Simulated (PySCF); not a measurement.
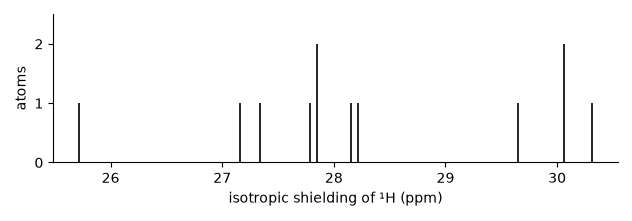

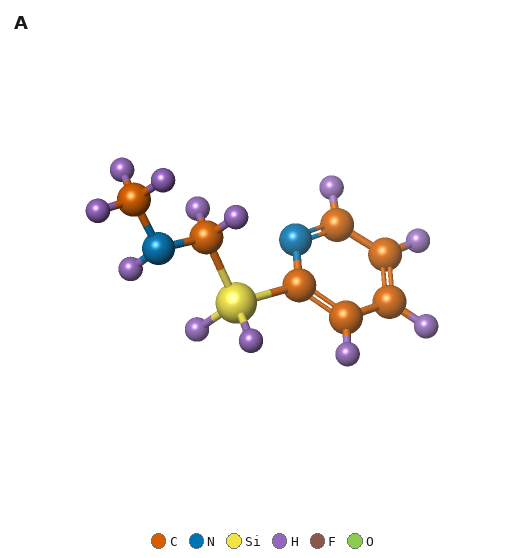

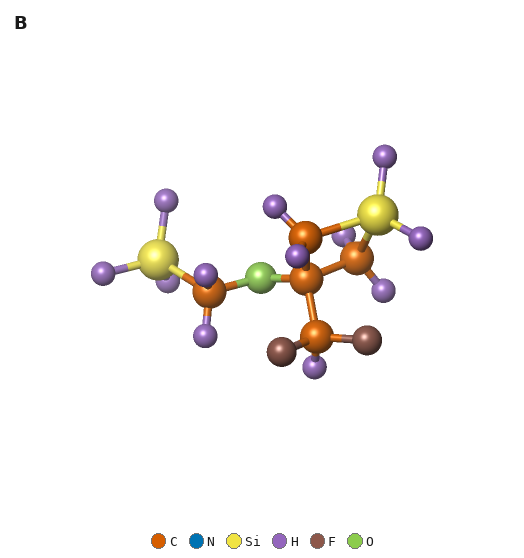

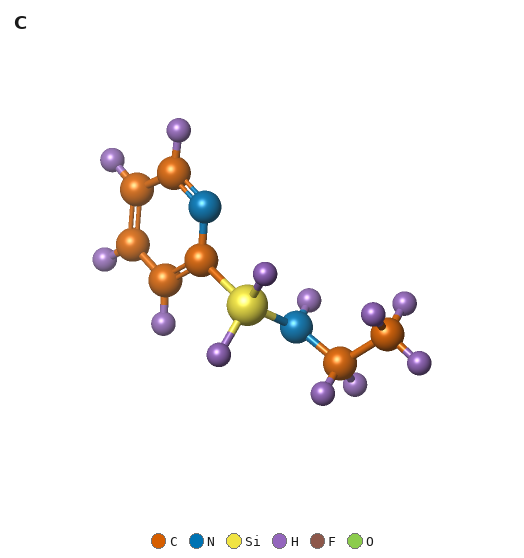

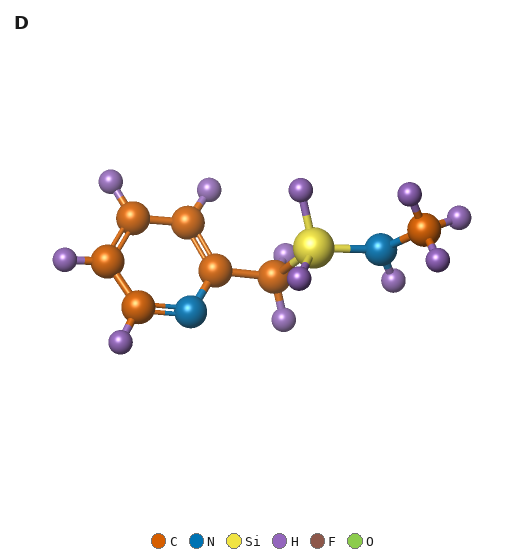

The sticks are computed shieldings of one of the molecules, for one fixed geometry (GFN2-xTB) with near-equal lines merged to their mean. Low shielding means a high chemical shift. Method: GIAO PBE0/pcSseg-1 NMR shielding, non-relativistic, gas phase (PySCF 2.14.0).

**Match the spectrum to a structure.**

B, `FC(F)C1(OC[SiH3])C[SiH2]C1`. Its 12 H atoms give lines at 25.72, 27.16, 27.34, 27.79, 27.85 (2 atoms), 28.16, 28.22, 29.65, 30.06 (2 atoms), 30.31 ppm.

The geometry is semi-empirical. Around Si such bond lengths and angles can be off by a tenth of an ångström or more and by several degrees, and values that hang on the shape move with them.

Cost: 4 timed runs behind this (PBE0/pcSseg-1 NMR shielding; inputs of 22 atoms) took 1.7 to 2.2 min of wall time each, on one thread of Arm Neoverse N1. The hosts were shared with other jobs, which can slow a run.
